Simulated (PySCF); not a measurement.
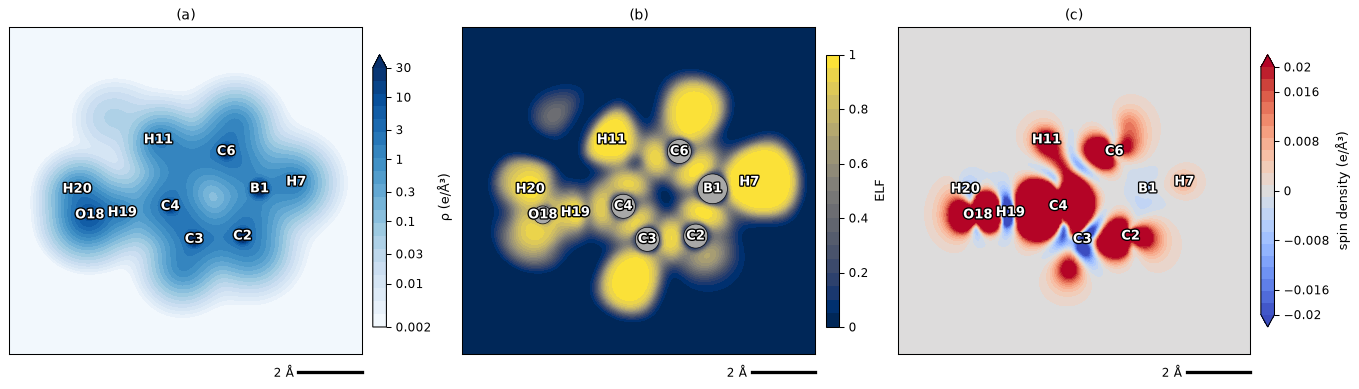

*C5H8B···H2O···H2O···H2O (doublet). (a) total electron density; (b) ELF; (c) spin density on the plane of atoms C2, B1 and H7. Grey discs cover the atomic cores in the ELF map.*

Geometry: GFN2-xTB.

Method: PBE0-D3(BJ)/def2-SVP, SCF density, gas phase in PySCF.

| atom | x (Å) | y (Å) | z (Å) |
| --- | --- | --- | --- |
| B | 0.4010 | 0.9158 | -0.8860 |
| C | 0.1716 | -0.5560 | -1.3950 |
| C | -0.3540 | -1.4935 | -0.3143 |
| C | -0.8583 | -1.0213 | 0.7892 |
| C | -0.9979 | 0.3585 | 1.2646 |
| C | 0.0882 | 1.2524 | 0.6136 |
| H | 0.8655 | 1.7172 | -1.6037 |
| H | 1.0949 | -0.9808 | -1.8016 |
| H | -0.5358 | -0.5678 | -2.2315 |
| H | -0.3021 | -2.5519 | -0.5281 |
| H | -0.9021 | 0.4103 | 2.3520 |
| H | -1.9935 | 0.7292 | 0.9991 |
| H | 1.0287 | 1.0746 | 1.1493 |
| H | -0.1631 | 2.2965 | 0.8067 |
| O | 0.9651 | -2.5705 | 3.5673 |
| H | 1.5221 | -2.5753 | 2.7873 |
| H | 0.0693 | -2.8348 | 3.2595 |
| O | -1.5364 | -2.7210 | 2.5994 |
| H | -1.3167 | -2.0509 | 1.8271 |
| H | -1.9966 | -2.2070 | 3.2671 |
| O | -0.1010 | -0.1554 | 4.3372 |
| H | 0.3540 | -0.9893 | 4.1082 |
| H | 0.1463 | 0.0352 | 5.2427 |

### Interpret the plot.

- Atoms in the plane: B, C, H and O.
- C4···H19 (1.53 Å): the density falls to about 0.56 e/Å³ on the way; the ELF climbs to about 0.95 towards the hydrogen, as it does in any bond to H.
- C–C (1.30 Å): ρ at the midpoint is about 2.4 e/Å³; the ELF peaks at about 0.90 between the atoms: a multiple bond.
- C–B (1.57 Å): ρ is about 1.4 e/Å³ halfway; the ELF peaks at about 1 between the atoms (a covalent bond).
- O–H (0.96 Å): the density is about 3.7 e/Å³ at the midpoint; the ELF climbs to about 1 towards the hydrogen; an ordinary covalent bond to hydrogen.
- B–H (1.17 Å): the density is about 1.3 e/Å³ at the midpoint; the ELF climbs to about 1 towards the hydrogen; a covalent bond by its length.
- The ELF also peaks beside O18, away from the bonds: non-bonding electrons, paired or unpaired.
- The unpaired spin (1 electron) lies mostly on C4 (about 0.6) and O18 (about 0.2), in electrons by Hirshfeld's partition.

The PySCF run behind this (23 atoms in its input) needed 4.6 min (wall time) on one thread of Intel Xeon Platinum 8488C, with a peak memory of 0.65 GiB. The host was shared with other jobs, which can slow a run.
